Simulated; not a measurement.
## Run report: CmSi2, single-point calculation (part 2 of 3)

The same run, continued: CmSi2 (slab, 12 atoms in the cell); DFT, PBE, plane waves, PAW, spin-polarised; cutoff 420 eV, 7×6×1 k-mesh, cold smearing of 0.001 eV, collinear spins.  The settings are looser than a standard set-up, so the numbers are not reference values.

Geometry of the input (Å; fractional positions):
```
4.0593  0.0000  0.0000
-2.0297  5.3230  0.0000
0.0000  0.0000  23.7991
Si 0.4289  0.8570  0.3133
Cm 0.7334  0.4658  0.3372
Si 0.0296  0.0583  0.3382
Si 0.1428  0.2851  0.4268
Cm 0.4386  0.8771  0.4448
Si 0.7297  0.4589  0.4599
Si 0.8607  0.7219  0.5401
Cm 0.1518  0.3037  0.5552
Si 0.4476  0.8957  0.5732
Si 0.5608  0.1225  0.6618
Cm 0.8570  0.7150  0.6628
Si 0.1615  0.3238  0.6867
```

**Output, continued**
```
SCF iter   1: F=—  HF=-69865.147957 eV  |F-HF|=—  |Δ(HF+E_count)|=         —  Δρ=7.94e-2 (↑6.08e-2 ↓7.94e-2)  dr2=1.43e1  dr2_m=2.27e1  M=27.144 μB ∫|m|=28.125 μB  β_m=1.00  ethr=3.10e-3  p=-0.000 e·Å  D=-1.00e-13 V/Å  ΔV_dip=0.00 eV  dr2_dipole=4.14e-8  V_vac-E_F(+/−)=6.74/6.74 eV  ⟨swp⟩=8.1  Hψ=17623  notcnv=0  defer=46
efield: sawtooth ramp at fractional position 0.9800 (placed from the atoms, in the widest stretch of the axis that holds none; the zero of the levels goes with the place), width 0.0400; the density the first Hamiltonian is built on has a dipole p = -0.000 e·Å; the dipole correction subtracts the counter field D = -1.00e-13 V/Å, which shifts the + side's vacuum level by +0.00 eV against the − side's; the planar-averaged density in the ramp window peaks in size at 6.1e-8 e/Å³
preconditioner: auto → LDOS  [metal: Δε(μ)=0.003 eV  Ē_g=9.541 eV  σ=0.001 eV  W_gap=0.49  n_scr=76 (ndim 8)  ℏωp=16.0 eV  f_vac=0.463  D(μ)=42.37/eV (n_scr^D=504)]
spin=Collinear: LDOS preconditioning applied to the charge; magnetization (m = ρ↑ − ρ↓) channel mixes plain (no charge-response kernel on spin).
SCF iter   2: F=—  HF=-69855.543626 eV  |F-HF|=—  |Δ(HF+E_count)|=    9.60e0  S|Δr|=    0.00e0  Δρ=1.45e-2 (↑8.00e-3 ↓1.45e-2)  dr2=7.52e0  dr2_m=2.06e-1  M=26.238 μB ∫|m|=27.757 μB  β_m=0.30  ethr=3.10e-3  p=0.000 e·Å  D=1.56e-4 V/Å  ΔV_dip=-0.00 eV  dr2_dipole=2.18e-6  V_vac-E_F(+/−)=6.01/6.01 eV  ⟨swp⟩=2.0  Hψ=7172  notcnv=0  defer=397  κ⁻¹=1.0e0(r=1)
SCF iter   3: F=—  HF=-69861.751907 eV  |F-HF|=—  |Δ(HF+E_count)|=    6.21e0  S|Δr|=    0.00e0  Δρ=8.62e-3 (↑6.48e-3 ↓8.62e-3)  dr2=1.03e0  dr2_m=1.42e-1  M=26.429 μB ∫|m|=27.868 μB  β_m=1.00  ethr=3.10e-3  p=0.001 e·Å  D=2.90e-4 V/Å  ΔV_dip=-0.01 eV  dr2_dipole=1.04e-5  V_vac-E_F(+/−)=4.27/4.28 eV  ⟨swp⟩=3.0  Hψ=6075  notcnv=0  defer=397  κ⁻¹=2.1e-2(r=2)
SCF iter   4: F=—  HF=-69863.953100 eV  |F-HF|=—  |Δ(HF+E_count)|=    2.20e0  S|Δr|=    0.00e0  Δρ=4.33e-3 (↑3.57e-3 ↓4.33e-3)  dr2=5.84e-1  dr2_m=2.92e-3  M=26.381 μB ∫|m|=27.856 μB  β_m=1.00  ethr=9.87e-4  p=0.001 e·Å  D=1.81e-4 V/Å  ΔV_dip=-0.00 eV  dr2_dipole=9.69e-6  V_vac-E_F(+/−)=4.19/4.20 eV  ⟨swp⟩=2.4  Hψ=5276  notcnv=0  defer=404  κ⁻¹=1.1e-2(r=3)
SCF iter   5: F=—  HF=-69865.970782 eV  |F-HF|=—  |Δ(HF+E_count)|=    2.02e0  S|Δr|=    0.00e0  Δρ=2.38e-3 (↑2.27e-3 ↓2.38e-3)  dr2=1.94e-1  dr2_m=7.22e-4  M=26.422 μB ∫|m|=27.874 μB  β_m=1.20  ethr=5.62e-4  p=0.000 e·Å  D=4.59e-5 V/Å  ΔV_dip=-0.00 eV  dr2_dipole=1.66e-5  V_vac-E_F(+/−)=3.88/3.88 eV  ⟨swp⟩=2.3  Hψ=5722  notcnv=0  defer=409
Mixer restart at iter 5: flushing history
spin-set hold released at iteration 5 (site moments contracting): the magnetisation degrees of freedom join the quasi-Newton model from the next iteration; the mixer history was flushed
SCF iter   6: F=—  HF=-69866.960673 eV  |F-HF|=—  |Δ(HF+E_count)|=   9.90e-1  S|Δr|=    0.00e0  Δρ=1.99e-3 (↑1.62e-3 ↓1.99e-3)  dr2=1.46e-1  dr2_m=4.51e-4  M=26.468 μB ∫|m|=27.915 μB  β_m=0.65  ethr=1.87e-4  p=0.000 e·Å  D=4.56e-5 V/Å  ΔV_dip=-0.00 eV  dr2_dipole=1.42e-5  V_vac-E_F(+/−)=3.90/3.91 eV  ⟨swp⟩=2.1  Hψ=6269  notcnv=0  defer=405
density mixer auto → msr1: a metal under ldos (density of states about μ 1.09 of a free-electron gas's, 76 screened modes)
SCF iter   7: F=—  HF=-69867.864904 eV  |F-HF|=—  |Δ(HF+E_count)|=   9.04e-1  S|Δr|=    0.00e0  Δρ=1.78e-3 (↑1.40e-3 ↓1.78e-3)  dr2=9.49e-2  dr2_m=1.21e-3  M=26.604 μB ∫|m|=28.022 μB  β_m=0.63  ethr=1.41e-4  p=0.000 e·Å  D=4.44e-5 V/Å  ΔV_dip=-0.00 eV  dr2_dipole=7.59e-6  V_vac-E_F(+/−)=3.99/3.99 eV  ⟨swp⟩=2.1  Hψ=6257  notcnv=0  defer=405
SCF iter   8: F=—  HF=-69867.860610 eV  |F-HF|=—  |Δ(HF+E_count)|=   4.29e-3  S|Δr|=    0.00e0  Δρ=1.29e-3 (↑1.14e-3 ↓1.29e-3)  dr2=5.79e-2  dr2_m=4.30e-4  M=26.619 μB ∫|m|=28.016 μB  β_m=0.78  ethr=9.13e-5  p=0.000 e·Å  D=3.57e-5 V/Å  ΔV_dip=-0.00 eV  dr2_dipole=3.55e-6  V_vac-E_F(+/−)=4.00/4.00 eV  ⟨swp⟩=1.8  Hψ=3850  notcnv=0  defer=404
SCF iter   9: F=—  HF=-69867.856275 eV  |F-HF|=—  |Δ(HF+E_count)|=   4.33e-3  S|Δr|=    0.00e0  Δρ=9.49e-4 (↑9.49e-4 ↓7.05e-4)  dr2=2.42e-2  dr2_m=1.85e-4  M=26.571 μB ∫|m|=27.996 μB  β_m=0.79  ethr=5.57e-5  p=0.000 e·Å  D=1.89e-5 V/Å  ΔV_dip=-0.00 eV  dr2_dipole=3.59e-8  V_vac-E_F(+/−)=4.02/4.02 eV  ⟨swp⟩=2.0  Hψ=3971  notcnv=0  defer=404
SCF iter  10: F=—  HF=-69867.852964 eV  |F-HF|=—  |Δ(HF+E_count)|=   3.31e-3  S|Δr|=    0.00e0  Δρ=2.99e-4 (↑2.83e-4 ↓2.99e-4)  dr2=2.88e-3  dr2_m=4.78e-5  M=26.571 μB ∫|m|=27.976 μB  β_m=0.78  ethr=2.32e-5  p=-0.000 e·Å  D=-1.93e-5 V/Å  ΔV_dip=0.00 eV  dr2_dipole=1.04e-6  V_vac-E_F(+/−)=4.04/4.04 eV  ⟨swp⟩=2.6  Hψ=5526  notcnv=0  defer=404
SCF iter  11: F=—  HF=-69867.852928 eV  |F-HF|=—  |Δ(HF+E_count)|=   3.55e-5  S|Δr|=    0.00e0  Δρ=2.39e-4 (↑2.39e-4 ↓1.88e-4)  dr2=1.69e-3  dr2_m=7.47e-6  M=26.569 μB ∫|m|=27.977 μB  β_m=0.73  ethr=2.77e-6  p=-0.000 e·Å  D=-1.70e-6 V/Å  ΔV_dip=0.00 eV  dr2_dipole=3.57e-7  V_vac-E_F(+/−)=4.04/4.04 eV  ⟨swp⟩=3.1  Hψ=6532  notcnv=0  defer=397
SCF iter  12: F=—  HF=-69867.852794 eV  |F-HF|=—  |Δ(HF+E_count)|=   1.34e-4  S|Δr|=    0.00e0  Δρ=1.61e-4 (↑1.61e-4 ↓1.57e-4)  dr2=1.03e-3  dr2_m=4.91e-5  M=26.525 μB ∫|m|=27.963 μB  β_m=0.68  ethr=1.63e-6  p=-0.000 e·Å  D=-1.19e-5 V/Å  ΔV_dip=0.00 eV  dr2_dipole=6.00e-7  V_vac-E_F(+/−)=4.05/4.05 eV  ⟨swp⟩=2.7  Hψ=5582  notcnv=0  defer=397
SCF iter  13: F=—  HF=-69867.852750 eV  |F-HF|=—  |Δ(HF+E_count)|=   4.49e-5  S|Δr|=    0.00e0  Δρ=7.50e-5 (↑6.82e-5 ↓7.50e-5)  dr2=2.51e-4  dr2_m=9.38e-6  M=26.524 μB ∫|m|=27.964 μB  β_m=0.79  ethr=9.87e-7  p=-0.000 e·Å  D=-2.94e-6 V/Å  ΔV_dip=0.00 eV  dr2_dipole=1.35e-7  V_vac-E_F(+/−)=4.05/4.05 eV  ⟨swp⟩=2.4  Hψ=4958  notcnv=0  defer=397
SCF iter  14: F=—  HF=-69867.852767 eV  |F-HF|=—  |Δ(HF+E_count)|=   1.80e-5  S|Δr|=    0.00e0  Δρ=3.98e-5 (↑3.98e-5 ↓3.82e-5)  dr2=1.82e-4  dr2_m=3.92e-7  M=26.524 μB ∫|m|=27.964 μB  β_m=0.74  ethr=2.41e-7  p=-0.000 e·Å  D=-3.94e-6 V/Å  ΔV_dip=0.00 eV  dr2_dipole=7.50e-8  V_vac-E_F(+/−)=4.05/4.05 eV  ⟨swp⟩=2.4  Hψ=5424  notcnv=0  defer=397
SCF iter  15: F=—  HF=-69867.852760 eV  |F-HF|=—  |Δ(HF+E_count)|=   7.60e-6  S|Δr|=    0.00e0  Δρ=2.72e-5 (↑2.72e-5 ↓2.53e-5)  dr2=7.40e-5  dr2_m=7.53e-8  M=26.524 μB ∫|m|=27.964 μB  β_m=0.87  ethr=1.75e-7  p=-0.000 e·Å  D=-1.19e-6 V/Å  ΔV_dip=0.00 eV  dr2_dipole=4.08e-8  V_vac-E_F(+/−)=4.05/4.05 eV  ⟨swp⟩=2.0  Hψ=3962  notcnv=0  defer=397
SCF iter  16: F=—  HF=-69867.852911 eV  |F-HF|=—  |Δ(HF+E_count)|=   1.51e-4  S|Δr|=    0.00e0  Δρ=1.90e-5 (↑1.90e-5 ↓1.40e-5)  dr2=2.49e-5  dr2_m=3.11e-7  M=26.524 μB ∫|m|=27.963 μB  β_m=0.79  ethr=7.11e-8  p=-0.000 e·Å  D=-1.35e-6 V/Å  ΔV_dip=0.00 eV  dr2_dipole=5.72e-9  V_vac-E_F(+/−)=4.05/4.05 eV  ⟨swp⟩=2.2  Hψ=4526  notcnv=0  defer=397
SCF iter  17: F=—  HF=-69867.852911 eV  |F-HF|=—  |Δ(HF+E_count)|=   4.95e-7  S|Δr|=    0.00e0  Δρ=9.25e-6 (↑9.25e-6 ↓9.25e-6)  dr2=4.65e-6  dr2_m=1.33e-7  M=26.524 μB ∫|m|=27.963 μB  β_m=0.81  ethr=2.39e-8  p=-0.000 e·Å  D=-4.90e-7 V/Å  ΔV_dip=0.00 eV  dr2_dipole=7.82e-9  V_vac-E_F(+/−)=4.05/4.05 eV  ⟨swp⟩=2.6  Hψ=5803  notcnv=0  defer=397
SCF iter  18: F=—  HF=-69867.852911 eV  |F-HF|=—  |Δ(HF+E_count)|=   7.34e-8  S|Δr|=    0.00e0  Δρ=5.97e-6 (↑5.97e-6 ↓5.74e-6)  dr2=1.50e-6  dr2_m=2.53e-8  M=26.524 μB ∫|m|=27.963 μB  β_m=0.76  ethr=4.47e-9  p=-0.000 e·Å  D=-1.97e-7 V/Å  ΔV_dip=0.00 eV  dr2_dipole=5.10e-11  V_vac-E_F(+/−)=4.05/4.05 eV  ⟨swp⟩=2.2  Hψ=5181  notcnv=0  defer=397
SCF iter  19: F=—  HF=-69867.852911 eV  |F-HF|=—  |Δ(HF+E_count)|=   3.12e-8  S|Δr|=    0.00e0  Δρ=3.37e-6 (↑3.16e-6 ↓3.37e-6)  dr2=4.85e-7  dr2_m=4.51e-9  M=26.524 μB ∫|m|=27.963 μB  β_m=0.85  ethr=1.44e-9  p=-0.000 e·Å  D=-1.81e-7 V/Å  ΔV_dip=0.00 eV  dr2_dipole=9.76e-10  V_vac-E_F(+/−)=4.05/4.05 eV  ⟨swp⟩=2.5  Hψ=4979  notcnv=0  defer=397
SCF iter  20: F=—  HF=-69867.852911 eV  |F-HF|=—  |Δ(HF+E_count)|=   8.97e-8  S|Δr|=    0.00e0  Δρ=2.06e-6 (↑2.06e-6 ↓1.82e-6)  dr2=1.29e-7  dr2_m=9.03e-10  M=26.524 μB ∫|m|=27.963 μB  β_m=0.79  ethr=4.66e-10  p=0.000 e·Å  D=2.12e-8 V/Å  ΔV_dip=-0.00 eV  dr2_dipole=3.16e-11  V_vac-E_F(+/−)=4.05/4.05 eV  ⟨swp⟩=2.6  Hψ=5133  notcnv=0  defer=397
SCF iter  21: F=-69867.852911 eV  HF=-69867.852911 eV  |F-HF|=1.18e-8  |Δ(HF+E_count)|=   4.24e-8  S|Δr|=    0.00e0  Δρ=1.29e-6 (↑1.29e-6 ↓1.25e-6)  dr2=5.71e-8  dr2_m=1.79e-10  M=26.524 μB ∫|m|=27.963 μB  ethr=9.62e-11  p=-0.000 e·Å  D=-1.25e-7 V/Å  ΔV_dip=0.00 eV  dr2_dipole=1.98e-10  V_vac-E_F(+/−)=4.05/4.05 eV  ⟨swp⟩=20.6  Hψ=17698  notcnv=0
SCF 1 converged in 21 iterations: F = -69867.852911 eV  dr2 = 5.71e-8
  greatest PAW one-centre occupation: 0.994 electrons in one spin orbital (limit 2), on the Cm atom at site 7 (counted from 0), in its partial waves of l = 0
```

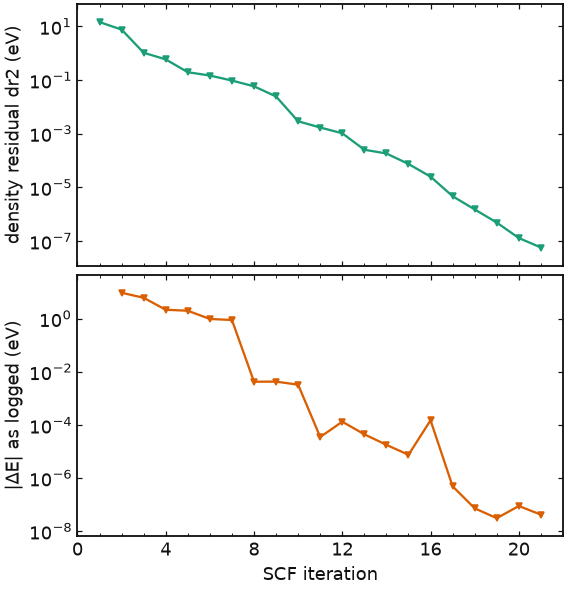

**Figure 1.** Convergence of the self-consistent field: density residual dr2 and size of the energy change against the SCF iteration. The residual falls at every step.

```
this state was not tested for a lower state beside it, because cold or Methfessel-Paxton smearing, or corrected tetrahedra, fill the levels in a way that the test cannot read (fill_not_monotonic; see scf.lower_state_search)
SCF converged after 21 iterations
Magnetization: 26.5238 μB (65.2619 up, 38.7381 down)
Absolute magnetization: 27.9638 μB (∫|ρ↑−ρ↓|, with the PAW one-centre terms)
Spin contamination: 0.6918 ħ² per cell (⟨S²⟩ above its minimum at these occupations)
Per-site moments (μB) at R_I (Å): [(-0.04028224785398758, 0.9775012103096087), (6.551210140679466, 1.2046191406199556), (-0.046165308814261966, 0.9775012103096087), (-0.0613751342344796, 0.9758119853373428), (6.529254213500785, 1.2387204533643703), (-0.0634229539713268, 0.9758119853373428), (-0.06342289096418258, 0.9758118784709437), (6.529253136110202, 1.2387206023916428), (-0.06137510145448371, 0.9758118784709437), (-0.04616528388170103, 0.9775013076098686), (6.551213071246113, 1.2046188515880725), (-0.04028227750576407, 0.9775013076098686)]
Free energy (F): -69867.852911 eV
Harris-Foulkes:  -69867.852911 eV  (|F-HF|=1.18e-8)
Internal energy: -69867.852903 eV  (E = F + TS)
E sigma→0 (E₀):  -69867.852908 eV
Entropy (-TS):   -0.000008 eV (-0.001 meV/atom)
Fermi energy:    3.785345 eV
Dipole field:    D = 0.000012 V/Å  (p = 0.000033 e·Å, saw-weighted, corrected)
Work function:   Φ+ = 4.0450 eV   Φ− = 4.0453 eV
Levels:          The Fermi level and band energies are counted from a zero that moves with the ramp; work functions are not
--- Per-component energies (eV) ---
  E_band       = -762.279029
  E_kinetic    = 1760.142765
  E_local      = -65167.576135  (includes V_loc(G=0)·N_el)
  E_nonlocal   = 3328.861199
  E_hartree    = 31196.420612
  E_xc         = -1150.748237
  E_vxc        = -1149.804737  (∫ρ·V_xc dr)
  E_paw        = -59723.189887  (= ΣΔE_a)
  E_vpaw       = -1926.756653  (= ΣTr[D̂ρ^β])
  E_aug_tail   = 0.000054  (compensation charges beyond the density's cutoff)
  E_efield     = 0.000000  (sawtooth field / dipole correction)
  E_vefield    = 0.000000  (∫n·V_field dr)
  E_ewald      = 19888.236726
  E_smearing   = -0.000008  (= −TS)
  E_closure    = -0.000000  (closes the sum)
  Σ components = -69867.852911   (vs F -69867.852911, Δ=0.00e0)
```

Run time: the run behind this (12 atoms in its input) took 46 s on 4 threads of Intel Xeon 6975P-C (Granite Rapids), with a peak memory of 1.9 GiB. The command was `dft run input.yaml --threads 4 --pin off --max-ram 10240MiB --backend cpu --events-out ev --progress --plain --runs-dir out`. The host was shared, so the time is rough. The program was a development build.
